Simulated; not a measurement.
# C2H8AlN: the cost of one run

Program: an electronic-structure code, Gaussian basis. Level of theory: PBE0-D4, def2-SVP first, then def2-TZVP. These are calculated values, not measurements.

114 further runs of the same task are left out: 114 set aside as unsound or not needed. Runs told in other sessions of the task aren't counted.

## 1. The starting structure

The guess: 12 atoms, charge 0, spin multiplicity 1.

Atoms are counted from 1 here; the program's logs count them from 0.

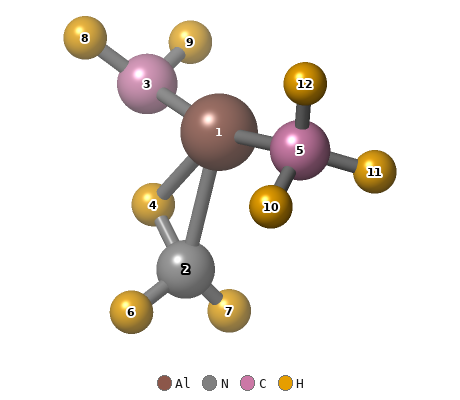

As it starts; aluminium brown, nitrogen grey, carbon pink, hydrogen amber; atoms are numbered from 1 in the order of the file.

As a file:

```mol
C2H8AlN
  3D, bonds by distance, orders not assigned

 12 12  0  0  0  0  0  0  0  0999 V2000
   -0.4130    0.2623   -0.0417 Al  0  0
    1.0304   -1.2227    0.0644 N   0  0
   -1.6463   -1.1315   -0.4440 C   0  0
   -0.0647   -1.6075   -0.1793 H   0  0
    0.5139    2.0103    0.3322 C   0  0
    1.3709   -1.6534    0.9159 H   0  0
    1.6620   -1.4808   -0.6845 H   0  0
   -2.4873   -1.2295    0.2559 H   0  0
   -2.0960   -1.0633   -1.4446 H   0  0
    1.2094    1.9385    1.1803 H   0  0
    1.1107    2.3588   -0.5220 H   0  0
   -0.1901    2.8189    0.5673 H   0  0
  1  2  8  0
  1  3  8  0
  1  4  8  0
  1  5  8  0
  2  4  8  0
  2  6  8  0
  2  7  8  0
  3  8  8  0
  3  9  8  0
  5 10  8  0
  5 11  8  0
  5 12  8  0
M  END
```

Distances that are to change: N2–H4 1.19 Å, Al1–N2 2.07 Å, C3–H4 1.67 Å.

## 2. Constrained relaxation of the guess

hold/in.yaml

```yaml
crystal:
  periodic: [false, false, false]
  atoms:
    - {symbol: Al, position_ang: [-0.413000, 0.262300, -0.041700]}
    - {symbol: N, position_ang: [1.030400, -1.222700, 0.064400]}
    - {symbol: C, position_ang: [-1.646300, -1.131500, -0.444000]}
    - {symbol: H, position_ang: [-0.064700, -1.607500, -0.179300]}
    - {symbol: C, position_ang: [0.513900, 2.010300, 0.332200]}
    - {symbol: H, position_ang: [1.370900, -1.653400, 0.915900]}
    - {symbol: H, position_ang: [1.662000, -1.480800, -0.684500]}
    - {symbol: H, position_ang: [-2.487300, -1.229500, 0.255900]}
    - {symbol: H, position_ang: [-2.096000, -1.063300, -1.444600]}
    - {symbol: H, position_ang: [1.209400, 1.938500, 1.180300]}
    - {symbol: H, position_ang: [1.110700, 2.358800, -0.522000]}
    - {symbol: H, position_ang: [-0.190100, 2.818900, 0.567300]}
basis:
  gaussian: {orbitals: def2-SVP}
hamiltonian: {xc: pbe0, dispersion: d4}
relax: {f_tol: 0.04, max_steps: 150, escape_saddle: false, constraints: [{distance: [1, 3]}, {distance: [0, 1]}, {distance: [2, 3]}]}
```

On the command line:

```console
dft run in.yaml --threads 4 --pin off --events-out ev --progress --plain --max-ram 9574MiB
```

**Question.** How long does this run take on 4 threads of Intel Xeon at 2.50GHz, shared host?

About 37 s.
